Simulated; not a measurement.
# Li2CrO3: one candidate structure

Aim: relax Li2CrO3 from this start, ZrCo3B2 type (P6/mmm, No. 191), and see where it ends.

Program: an electronic-structure code. Level of theory: DFT PBE, scalar-relativistic, plane waves, PAW. These are calculated values, not measurements.

### 1 The system as given

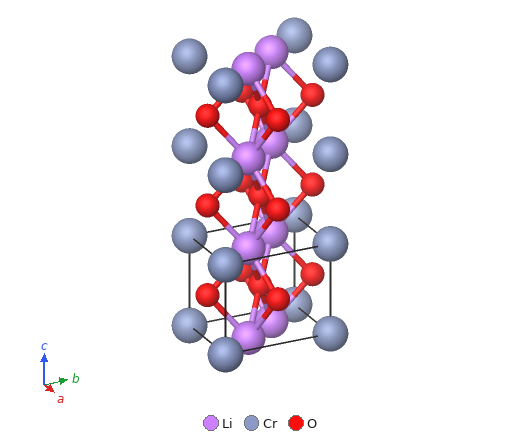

The starting structure, seen slightly off an axis (lithium purple, chromium light blue, oxygen red). 1×1×3 cells are drawn. Atoms on the faces are drawn again on the opposite ones.

Coordinates:

```xyz
6
Lattice="4.7631 0.0000 0.0000 -2.3815 4.1250 0.0000 0.0000 0.0000 2.9805" Properties=species:S:1:pos:R:3 pbc="T T T"
Li    0.0000    2.7500    0.0000
Li    2.3815    1.3750    0.0000
Cr    0.0000    0.0000    0.0000
O     2.3815    0.0000    1.4902
O     1.1908    2.0625    1.4902
O    -1.1908    2.0625    1.4902
```

### 2 Quick check of gap, pressure and forces

input.yaml reads:

```yaml
crystal:
  lattice:
    - [4.7630976879, 0.0, 0.0]
    - [-2.381548844, 4.1249635984, 0.0]
    - [0.0, 0.0, 2.9804869936]
  atoms:
    - { symbol: Li, position: [0.3333333333, 0.6666666667, 0.0] }
    - { symbol: Li, position: [0.6666666667, 0.3333333333, 0.0] }
    - { symbol: Cr, position: [0.0, 0.0, 0.0], spin: 3.0 }
    - { symbol: O, position: [0.5, 0.0, 0.5] }
    - { symbol: O, position: [0.5, 0.5, 0.5] }
    - { symbol: O, position: [0.0, 0.5, 0.5] }
basis:
  ecutwfc: 420
kpoints:
  mp_grid: { grid: [6, 6, 6] }
hamiltonian:
  xc: pbe
scf:
  occupations: { method: gaussian, width: 0.1 }
  lower_state_search: "off"
output:
  forces: true
  stress: true
  eigenvalues: true
  populations: true
magnetization:
  spin_polarized: true
```

On the command line:

```console
$ dft run input.yaml --threads 1 --pin off --max-ram 2560MiB --backend cpu --events-out ev --progress --plain --runs-dir out
```

Standard output, cut to the lines that bear on the results:

```text
Warning: RAYON_NUM_THREADS=1 ignored (pool sized by the plan → 1); use --threads N
[...]
Pseudopotentials: kind: paw
Pseudopotential: Li, paw, valence charge 3, recommended cutoff 420 eV (normal), Li.paw
Pseudopotential: Cr, paw, valence charge 14, recommended cutoff 420 eV (normal), Cr.paw
Pseudopotential: O, paw, valence charge 6, recommended cutoff 420 eV (normal), O.paw
Functional definition: PBE
[...]
Crystal: 6 atoms, lattice volume = 58.559 Å³
Basis set: ecut = 420 eV, 1131 PW (Γ), exchange–correlation on 64×64×40 points (8 copies of the dense FFT grid, shifted against one another)
Bands: 27, of which v1, the nominal top of the filled ones, is band 19 counted from 1 (18 counted from 0)
Symmetry: 24 space group operations
Space group: P6/mmm (ITA 191), of the structure as read, at distance tolerance 3.9e-5 Å
Magnetic group: BNS 191.233 (UNI 1463), of the structure as read, at distance tolerance 3.9e-5 Å
k-points: 28 of 216
[...]
Starting moments: Σ|m| = 3 μB on 1 of 6 sites
[...]
SCF iter   1: F=—  HF=-5488.798623 eV  |F-HF|=—  |Δ(HF+E_count)|=         —  Δρ=1.84e-1 (↑1.84e-1 ↓1.54e-1)  dr2=8.28e1  dr2_m=2.55e-1  M=2.989 μB ∫|m|=3.002 μB  β_m=0.30  ethr=3.10e-3  ⟨swp⟩=5.0  Hψ=5466  notcnv=0
[...]
SCF converged after 22 iterations
Magnetization: 4.3490 μB (21.1745 up, 16.8255 down)
Absolute magnetization: 5.2289 μB (∫|ρ↑−ρ↓|, with the PAW one-centre terms)
Spin contamination: 0.4330 ħ² per cell (⟨S²⟩ above its minimum at these occupations)
Per-site moments (μB) at R_I (Å): [(0.006225696313806474, 0.8364109946418882), (0.00622569631380642, 0.8364109946418882), (3.897111048553351, 1.1343649895638943), (0.006010680080965717, 0.8364109946418882), (0.006010680080965339, 0.8364109946418884), (0.0060106800809653195, 0.8364109946418882)]
Free energy (F): -5484.695345 eV
[...]
E sigma→0 (E₀):  -5484.687311 eV
Entropy (-TS):   -0.016068 eV (-2.678 meV/atom)
Fermi energy:    6.701468 eV
[...]
--- Forces (eV/Å), atoms counted from 1 ---
  atom   1  Li     0.00000000    -0.00000000     0.00000000
  atom   2  Li    -0.00000000     0.00000000     0.00000000
  atom   3  Cr     0.00000000     0.00000000     0.00000000
  atom   4  O      0.00000000     0.00000000     0.00000000
  atom   5  O      0.00000000     0.00000000     0.00000000
  atom   6  O      0.00000000    -0.00000000     0.00000000
[...]
--- Stress (GPa, compression-positive) ---
       -2.260617      -0.000000       0.000000
       -0.000000      -2.260617       0.000000
        0.000000       0.000000     -13.008815
  P = ⅓ Tr σ = -5.8433 GPa (-58.433 kbar)
--- Band table (eV; the first three rows and the last of 56) ---
[... band rows left out ...]
[...]
--- Löwdin populations: 6 sites ---
  site symbol       q [e]    m [muB]
     0     Li      2.2863     0.0101
     1     Li      2.2863     0.0101
     2     Cr     13.0674     4.2719
     3      O      6.7091     0.0067
     4      O      6.7091     0.0067
     5      O      6.7091     0.0067
  spilling = 0.006119 (of n_electrons = 38.000000)
```

It took 11 s on 1 thread of Arm Neoverse V1, shared host; peak memory 0.36 GiB.

Per atom:

```csv
atom,moment in the atom's sphere (μB),Löwdin electrons
Li1,0.01,2.29
Li2,0.01,2.29
Cr3,3.90,13.07
O4,0.01,6.71
O5,0.01,6.71
O6,0.01,6.71
```

The Löwdin counts miss 0.23 of the 38 electrons, which the atomic orbitals do not span, so they are no charges.

From the probe: pressure -5.8 GPa, largest force 0.00 eV/Å, gap on this mesh none (metal). With stress or forces this large, a rough relaxation on a coarse mesh goes ahead of the careful one.

### 3 A loose first relaxation

input.yaml: that of step 2 with these lines changed.

```diff
@@ -8,3 +8,3 @@
     - { symbol: Li, position: [0.6666666667, 0.3333333333, 0.0] }
-    - { symbol: Cr, position: [0.0, 0.0, 0.0], spin: 3.0 }
+    - { symbol: Cr, position: [0.0, 0.0, 0.0], spin: 4.29 }
     - { symbol: O, position: [0.5, 0.0, 0.5] }
@@ -28 +28,6 @@
   spin_polarized: true
+relax:
+  adjacent_minimum: "off"
+  f_tol: 0.04
+  max_steps: 70
+  cell: { stress_tol: 0.4 }
```

On the command line:

```console
$ dft run input.yaml --threads 1 --pin off --max-ram 2560MiB --backend cpu --events-out ev --progress --plain --runs-dir out
```

Standard output:

```text
Warning: RAYON_NUM_THREADS=1 ignored (pool sized by the plan → 1); use --threads N
Engine: dft, aarch64-unknown-linux-gnu
[... 5 set-up lines as earlier in the session ...]
  parameter kappa = 0.804
  parameter beta = 0.06672455060314922
  exchange = pbe_x(kappa = kappa, mu = beta*pi^2/3)
  correlation = pbe_c(beta = beta)
Crystal: 6 atoms, lattice volume = 58.559 Å³
Basis set: ecut = 420 eV, 1131 PW (Γ), exchange–correlation on 64×64×40 points (8 copies of the dense FFT grid, shifted against one another)
Bands: 28, of which v1, the nominal top of the filled ones, is band 19 counted from 1 (18 counted from 0)
[... 2 set-up lines as earlier in the session ...]
Magnetic group: BNS 191.233 (UNI 1463), of the structure as read, at distance tolerance 3.9e-5 Å
k-points: 28 of 216
Non-local potential: Li, projectors of the file, l = 0: 3, l = 1: 2, l = 2: 1
Non-local potential: Cr, projectors of the file, l = 0: 3, l = 1: 2, l = 2: 3, l = 3: 1
Non-local potential: O, projectors of the file, l = 0: 2, l = 1: 2, l = 2: 1
PAW form: soft (Blöchl's): semilocal exchange-correlation on the pseudo side does not see the compensation charge
PAW one-centre angular grid: Li, 110 points (default); XC on 64 Gauss nodes
PAW one-centre angular grid: Cr, 590 points (default); XC on 64 Gauss nodes
PAW one-centre angular grid: O, 110 points (default); XC on 64 Gauss nodes
Initial density: superposition of atomic densities (chi_scale 0.1, normalization cell, long waves kept (reshape's long-wave potential 0.09 eV rms))
Starting moments: Σ|m| = 4.29 μB on 1 of 6 sites
Initial wavefunctions: pseudopotential atomic-orbital guess
Functional: x = pbe(κ = 0.804, μ = 0.2195149727645171), c = pbe(β = 0.06672455060314922)
SCF iter   1: F=—  HF=-5488.713144 eV  |F-HF|=—  |Δ(HF+E_count)|=         —  Δρ=1.40e-1 (↑1.40e-1 ↓1.15e-1)  dr2=4.27e1  dr2_m=2.50e-1  M=4.051 μB ∫|m|=4.069 μB  β_m=0.30  ethr=3.10e-3  ⟨swp⟩=5.0  Hψ=5756  notcnv=0  defer=8
preconditioner: auto → none  [metal: Δε(μ)=0.028 eV  Ē_g=10.571 eV  σ=0.100 eV  W_gap=0.16  n_scr=8 (ndim 8)  ℏωp=24.7 eV  f_vac=0.000  D(μ)=3.19/eV (n_scr^D=32)  sad-step TF]
SCF iter   2: F=—  HF=-5486.216714 eV  |F-HF|=—  |Δ(HF+E_count)|=    2.50e0  Δρ=1.73e-1 (↑1.73e-1 ↓7.98e-2)  dr2=4.50e1  dr2_m=2.77e0  M=2.001 μB ∫|m|=2.600 μB  β_m=0.30  ethr=3.10e-3  ⟨swp⟩=3.0  Hψ=3801  notcnv=0  defer=110
SCF iter   3: F=—  HF=-5485.243612 eV  |F-HF|=—  |Δ(HF+E_count)|=   9.73e-1  Δρ=8.70e-2 (↑8.70e-2 ↓3.64e-2)  dr2=7.01e0  dr2_m=9.60e-1  M=4.840 μB ∫|m|=4.925 μB  β_m=0.30  ethr=3.10e-3  ⟨swp⟩=2.7  Hψ=3366  notcnv=0  defer=97
Mixer restart at iter 3: flushing history
spin-set hold released at iteration 3 (the charge has settled, or the pull on large starting moments outlasts its swing): the magnetisation degrees of freedom join the quasi-Newton model from the next iteration; the mixer history was flushed
SCF iter   4: F=—  HF=-5490.576887 eV  |F-HF|=—  |Δ(HF+E_count)|=    5.33e0  Δρ=2.20e-1 (↑2.20e-1 ↓8.73e-2)  dr2=6.62e1  dr2_m=4.68e0  M=2.000 μB ∫|m|=2.240 μB  β_m=0.16  ethr=3.10e-3  ⟨swp⟩=3.0  Hψ=3609  notcnv=0  defer=103  recentre
SCF iter   5: F=—  HF=-5484.647320 eV  |F-HF|=—  |Δ(HF+E_count)|=    5.93e0  Δρ=4.96e-2 (↑4.96e-2 ↓2.18e-2)  dr2=1.67e0  dr2_m=4.05e-1  M=4.452 μB ∫|m|=4.893 μB  β_m=0.13  ethr=3.10e-3  ⟨swp⟩=2.8  Hψ=3510  notcnv=0  defer=95
SCF iter   6: F=—  HF=-5484.683869 eV  |F-HF|=—  |Δ(HF+E_count)|=   3.65e-2  Δρ=3.99e-2 (↑3.99e-2 ↓1.89e-2)  dr2=2.62e0  dr2_m=1.47e-1  M=3.633 μB ∫|m|=4.234 μB  β_m=0.27  ethr=3.10e-3  ⟨swp⟩=2.0  Hψ=2221  notcnv=0  defer=96
SCF iter   7: F=—  HF=-5484.755794 eV  |F-HF|=—  |Δ(HF+E_count)|=   7.19e-2  Δρ=4.14e-2 (↑4.14e-2 ↓1.29e-2)  dr2=1.39e0  dr2_m=2.32e-1  M=4.354 μB ∫|m|=5.146 μB  β_m=0.23  ethr=3.10e-3  ⟨swp⟩=2.0  Hψ=2046  notcnv=0  defer=96
SCF iter   8: F=—  HF=-5484.751820 eV  |F-HF|=—  |Δ(HF+E_count)|=   3.97e-3  Δρ=3.52e-2 (↑3.52e-2 ↓1.16e-2)  dr2=1.14e0  dr2_m=1.61e-1  M=4.335 μB ∫|m|=5.198 μB  β_m=0.38  ethr=3.10e-3  ⟨swp⟩=1.0  Hψ=1770  notcnv=0  defer=99
SCF iter   9: F=—  HF=-5484.704515 eV  |F-HF|=—  |Δ(HF+E_count)|=   4.73e-2  Δρ=1.97e-2 (↑1.97e-2 ↓8.63e-3)  dr2=4.05e-1  dr2_m=5.63e-2  M=4.298 μB ∫|m|=5.203 μB  β_m=0.69  ethr=3.01e-3  ⟨swp⟩=1.5  Hψ=1622  notcnv=0  defer=99
SCF iter  10: F=—  HF=-5484.690169 eV  |F-HF|=—  |Δ(HF+E_count)|=   1.43e-2  Δρ=6.13e-3 (↑6.13e-3 ↓4.80e-3)  dr2=3.76e-2  dr2_m=9.70e-3  M=4.298 μB ∫|m|=5.169 μB  β_m=0.61  ethr=1.07e-3  ⟨swp⟩=1.5  Hψ=1810  notcnv=0  defer=97
SCF iter  11: F=—  HF=-5484.695169 eV  |F-HF|=—  |Δ(HF+E_count)|=   5.00e-3  Δρ=1.39e-3 (↑1.39e-3 ↓8.20e-4)  dr2=8.08e-4  dr2_m=5.53e-4  M=4.340 μB ∫|m|=5.181 μB  β_m=0.71  ethr=9.90e-5  ⟨swp⟩=1.8  Hψ=1832  notcnv=0  defer=95
SCF iter  12: F=—  HF=-5484.697918 eV  |F-HF|=—  |Δ(HF+E_count)|=   2.75e-3  Δρ=7.77e-3 (↑7.77e-3 ↓1.85e-3)  dr2=5.80e-2  dr2_m=7.88e-3  M=4.345 μB ∫|m|=5.147 μB  β_m=0.71  ethr=2.13e-6  ⟨swp⟩=2.0  Hψ=2628  notcnv=0  defer=95
SCF iter  13: F=—  HF=-5484.695260 eV  |F-HF|=—  |Δ(HF+E_count)|=   2.66e-3  Δρ=9.84e-4 (↑9.84e-4 ↓6.62e-4)  dr2=6.63e-4  dr2_m=1.63e-4  M=4.352 μB ∫|m|=5.171 μB  β_m=0.68  ethr=2.13e-6  ⟨swp⟩=2.0  Hψ=2485  notcnv=0  defer=93
SCF iter  14: F=—  HF=-5484.695287 eV  |F-HF|=—  |Δ(HF+E_count)|=   2.72e-5  Δρ=5.01e-4 (↑5.01e-4 ↓3.93e-4)  dr2=1.36e-4  dr2_m=7.13e-5  M=4.352 μB ∫|m|=5.177 μB  β_m=0.79  ethr=1.74e-6  ⟨swp⟩=1.0  Hψ=1602  notcnv=0  defer=93
SCF iter  15: F=—  HF=-5484.695321 eV  |F-HF|=—  |Δ(HF+E_count)|=   3.35e-5  Δρ=1.78e-4 (↑1.78e-4 ↓5.99e-5)  dr2=2.51e-5  dr2_m=4.02e-6  M=4.348 μB ∫|m|=5.177 μB  β_m=0.67  ethr=3.57e-7  ⟨swp⟩=2.0  Hψ=1988  notcnv=0  defer=93
SCF iter  16: F=—  HF=-5484.695345 eV  |F-HF|=—  |Δ(HF+E_count)|=   2.41e-5  Δρ=9.54e-5 (↑9.54e-5 ↓1.20e-5)  dr2=7.16e-6  dr2_m=1.19e-6  M=4.349 μB ∫|m|=5.180 μB  β_m=0.78  ethr=6.61e-8  ⟨swp⟩=1.6  Hψ=1722  notcnv=0  defer=93
SCF iter  17: F=—  HF=-5484.695345 eV  |F-HF|=—  |Δ(HF+E_count)|=   5.18e-8  Δρ=4.99e-5 (↑4.99e-5 ↓3.84e-6)  dr2=2.00e-6  dr2_m=3.27e-7  M=4.349 μB ∫|m|=5.180 μB  β_m=0.76  ethr=1.88e-8  ⟨swp⟩=1.0  Hψ=1474  notcnv=0  defer=93
SCF iter  18: F=-5484.695345 eV  HF=-5484.695345 eV  |F-HF|=8.37e-10  |Δ(HF+E_count)|=   7.61e-8  Δρ=3.89e-6 (↑3.89e-6 ↓6.10e-7)  dr2=3.30e-9  dr2_m=2.56e-9  M=4.349 μB ∫|m|=5.180 μB  ethr=2.63e-10  ⟨swp⟩=7.3  Hψ=5876  notcnv=0
SCF 1 converged in 18 iterations: F = -5484.695345 eV  dr2 = 3.30e-9
relax step   1: F+E_penalty+E_count = -5484.69534483 eV  Δ(F+E_penalty+E_count) = +0.000e0 eV  max|allowed force component| = 5.590e-18 eV/Å  Δτ_max = 0.0000 Å  P = -5.843 GPa  Ω = 58.559 Å³  (18 SCF iters, dr2 threshold 1.00e-7 eV, accepted)
[... from here on, the SCF cycles and remarks between the steps are left out ...]
relax step   2: F+E_penalty+E_count = -5484.79837857 eV  Δ(F+E_penalty+E_count) = -1.030e-1 eV  max|allowed force component| = 1.291e-17 eV/Å  Δτ_max = 0.0000 Å  P = -3.739 GPa  Ω = 57.132 Å³  energy of the carried Pulay correction = +6.983e-3 eV  (13 SCF iters, dr2 threshold 6.00e-7 eV, accepted)
relax step   3: F+E_penalty+E_count = -5484.83461676 eV  Δ(F+E_penalty+E_count) = -3.624e-2 eV  max|allowed force component| = 1.272e-17 eV/Å  Δτ_max = 0.0000 Å  P = -0.814 GPa  Ω = 55.245 Å³  energy of the carried Pulay correction = +1.497e-2 eV  (8 SCF iters, dr2 threshold 6.00e-7 eV, accepted)
relax step   4: F+E_penalty+E_count = -5484.83851294 eV  Δ(F+E_penalty+E_count) = -3.896e-3 eV  max|allowed force component| = 5.397e-18 eV/Å  Δτ_max = 0.0000 Å  P = +0.054 GPa  Ω = 54.728 Å³  energy of the carried Pulay correction = +1.712e-2 eV  (7 SCF iters, dr2 threshold 6.00e-7 eV, accepted)
relax step   5: F+E_penalty+E_count = -5484.82751943 eV  Δ(F+E_penalty+E_count) = +1.099e-2 eV  max|allowed force component| = 1.311e-17 eV/Å  Δτ_max = 0.0000 Å  P = -0.317 GPa  Ω = 54.728 Å³  stress off target by 5.58e-1 GPa  SCF on the basis re-selected at this cell (its energy is not comparable with the rows above)  (8 SCF iters)
relax step   6: F+E_penalty+E_count = -5484.82851746 eV  Δ(F+E_penalty+E_count) = -9.980e-4 eV  max|allowed force component| = 1.696e-17 eV/Å  Δτ_max = 0.0000 Å  P = -0.001 GPa  Ω = 54.557 Å³  energy of the carried Pulay correction = +7.811e-4 eV  (6 SCF iters, dr2 threshold 6.00e-7 eV, accepted)
relax step   7: F+E_penalty+E_count = -5484.82761153 eV  Δ(F+E_penalty+E_count) = +9.059e-4 eV  max|allowed force component| = 1.156e-17 eV/Å  Δτ_max = 0.0000 Å  P = -0.017 GPa  Ω = 54.557 Å³  stress off target by 1.85e-2 GPa  SCF on the basis re-selected at this cell (its energy is not comparable with the rows above)  (7 SCF iters)
basis re-selected at this cell: Δ(F+E_penalty+E_count) = +9.059e-4 eV, ΔP = -0.016 GPa vs the last step (what re-selecting the basis moved, of the pressure what is left beyond the Pulay correction that the steps carried, after the strain that the cell walked since its last selection, with what the two solves' SCF thresholds leave and, on support functions, any second-order correction that the steps lacked; it is no measure of the basis error at this ecutwfc). This SCF's stress stands 1.85e-2 GPa from its target on what of the cell is left free (relax.cell.stress_tol is 4.00e-1 GPa) and its largest allowed force component is 1.16e-17 eV/Å (relax.f_tol is 4.00e-2 eV/Å): within both
SCF converged after 7 iterations
Magnetization: 4.3298 μB (21.1649 up, 16.8351 down)
Absolute magnetization: 5.0926 μB (∫|ρ↑−ρ↓|, with the PAW one-centre terms)
Spin contamination: 0.3854 ħ² per cell (⟨S²⟩ above its minimum at these occupations)
Per-site moments (μB) at R_I (Å): [(0.005944497419046825, 0.8104463995217587), (0.0059444974190466585, 0.8104463995217587), (3.822963407109791, 1.1228974279556463), (0.029124750134675453, 0.8104463995217587), (0.029124750134675213, 0.8104463995217587), (0.029124750134675345, 0.8104463995217588)]
Free energy (F): -5484.827612 eV
Harris-Foulkes:  -5484.827612 eV  (|F-HF|=9.09e-12)
Internal energy: -5484.807877 eV  (E = F + TS)
E sigma→0 (E₀):  -5484.817744 eV
Entropy (-TS):   -0.019735 eV (-3.289 meV/atom)
Fermi energy:    7.476938 eV
--- Per-component energies (eV) ---
  E_band       = -433.369542
  E_kinetic    = 904.270317
  E_local      = -2633.038055  (includes V_loc(G=0)·N_el)
  E_nonlocal   = 166.513491
  E_hartree    = 994.514091
  E_xc         = -378.759204
  E_vxc        = -483.067039  (∫ρ·V_xc dr)
  E_paw        = -1714.625455  (= ΣΔE_a)
  E_vpaw       = -377.084001  (= ΣTr[D̂ρ^β])
  E_aug_tail   = 0.007381  (compensation charges beyond the density's cutoff)
  E_ewald      = -2823.690442
  E_smearing   = -0.019735  (= −TS)
  E_closure    = -0.000000  (closes the sum)
  Σ components = -5484.827612   (vs F -5484.827612, Δ=0.00e0)
--- Forces (eV/Å), atoms counted from 1 ---
  atom   1  Li    -0.00000000     0.00000000     0.00000000
  atom   2  Li     0.00000000    -0.00000000     0.00000000
  atom   3  Cr     0.00000000     0.00000000     0.00000000
  atom   4  O      0.00000000     0.00000000     0.00000000
  atom   5  O      0.00000000    -0.00000000     0.00000000
  atom   6  O     -0.00000000     0.00000000     0.00000000
  max |Σ_I F_I| component: 2.31e-18 eV/Å
--- Stress (GPa, compression-positive) ---
       -0.016839      -0.000000       0.000000
       -0.000000      -0.016839       0.000000
        0.000000       0.000000      -0.018455
  P = ⅓ Tr σ = -0.0174 GPa (-0.174 kbar)
--- Band table (eV; the first three rows and the last of 56) ---
  k-point 0 ↑: bands = ["-65.2115", "-36.5676", "-36.5639", "-36.5639", "-35.6134", "-35.5631", "-10.9437", "-9.0539", "-9.0539", "2.1014", "2.9371", "2.9371", "4.7192", "5.1582", "6.4772", "6.4772", "6.7282", "6.7282", "7.0453", "7.0453", "7.5844", "7.6389", "7.6389", "8.0137", "16.8948", "16.8948", "18.3782", "18.3782"]
[... 3 lines left out ...]
--- Relaxed structure (5 steps of the walk, 5 accepted, 2 SCFs on fresh bases) ---
  F+E_penalty+E_count = -5484.82761153 eV   max|allowed force component| = 1.156e-17 eV/Å   (the final SCF, on the basis selected at the relaxed cell)
  cell:  # Å, volume = 54.5567 Å³
    - [4.714946416745679, 2.8575622385370997e-11, 0.0]
    - [-2.357473208397587, 4.083263374369881, 0.0]
    - [0.0, 0.0, 2.8337670915105924]
  atoms:
    - { symbol: Li, position: [0.33333333333333337, 0.6666666666666667, 0.0] }
    - { symbol: Li, position: [0.6666666666666667, 0.33333333333333337, 0.0] }
    - { symbol: Cr, position: [-1.5866445279438945e-34, -4.215035390805158e-35, 0.0] }
    - { symbol: O, position: [0.5, 4.0389678347315804e-28, 0.5] }
    - { symbol: O, position: [0.5, 0.49999999999999994, 0.5] }
    - { symbol: O, position: [0.0, 0.5, 0.5] }
--- Löwdin populations: 6 sites ---
  site symbol       q [e]    m [muB]
     0     Li      2.2814     0.0093
     1     Li      2.2814     0.0093
     2     Cr     13.0484     4.1750
     3      O      6.7195     0.0335
     4      O      6.7195     0.0335
     5      O      6.7195     0.0335
  spilling = 0.006061 (of n_electrons = 38.000000)
```

Run time: 43 s. Hardware: 1 thread of Arm Neoverse V1, shared host; peak memory 0.38 GiB.

Step by step:

| step | E - E(step 1) (eV/cell) | largest force component (eV/Å) | pressure (GPa) | volume (Å³) |
| --- | --- | --- | --- | --- |
| 1 | 0.0000 | 0.0000 | -5.84 | 58.56 |
| 2 | -0.1030 | 0.0000 | -3.74 | 57.13 |
| 3 | -0.1393 | 0.0000 | -0.81 | 55.24 |
| 4 | -0.1432 | 0.0000 | 0.05 | 54.73 |
| 5 | -0.1322 | 0.0000 | -0.32 | 54.73 |
| 6 | -0.1332 | 0.0000 | 0.00 | 54.56 |
| 7 | -0.1323 | 0.0000 | -0.02 | 54.56 |

Step 1 is the start. Steps 5, 7 each repeat the geometry before them on a plane-wave basis chosen anew, so the energy can jump there without any move.

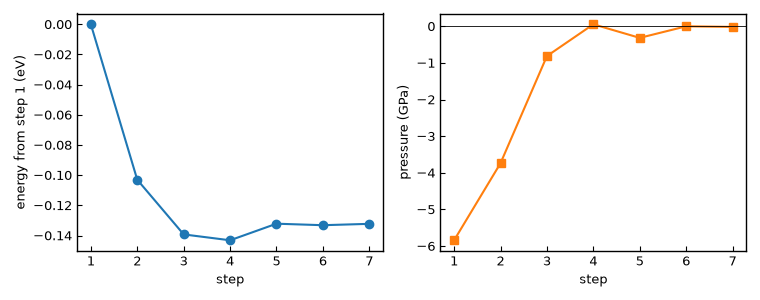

Energy and pressure along the relaxation.

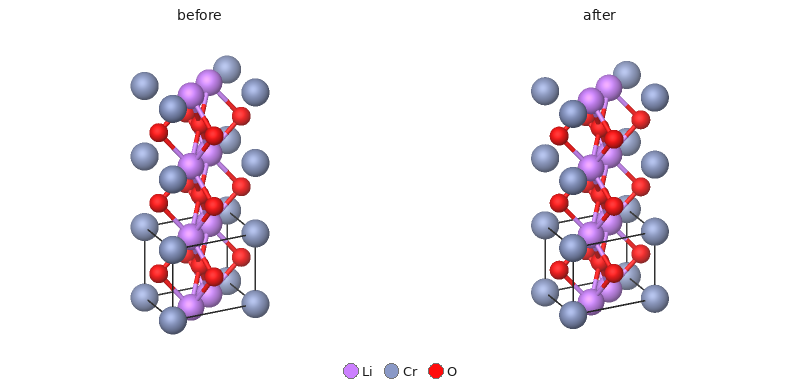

Before and after, at one scale.

|  | before | after | change |
| --- | --- | --- | --- |
| a (Å) | 4.763 | 4.715 | -1.0 % |
| b (Å) | 4.763 | 4.715 | -1.0 % |
| c (Å) | 2.980 | 2.834 | -4.9 % |
| volume (Å³/atom) | 9.76 | 9.09 | -6.8 % |
| shortest distance (Å) | 2.028 | 1.965 | -3.1 % |
| space group (0.01 Å) | P6/mmm | P6/mmm | same |

Forces and stress were held to the start's 24 operations: a distortion of lower symmetry was not tested.

By site:

```
atom  moment in the atom's sphere (μB)  Löwdin electrons
 Li1                              0.01              2.28
 Li2                              0.01              2.28
 Cr3                              3.82             13.05
  O4                              0.03              6.72
  O5                              0.03              6.72
  O6                              0.03              6.72
```

The Löwdin counts miss 0.23 of the 38 electrons, which the atomic orbitals do not span, so they are no charges.

[end of part 1 of 2]
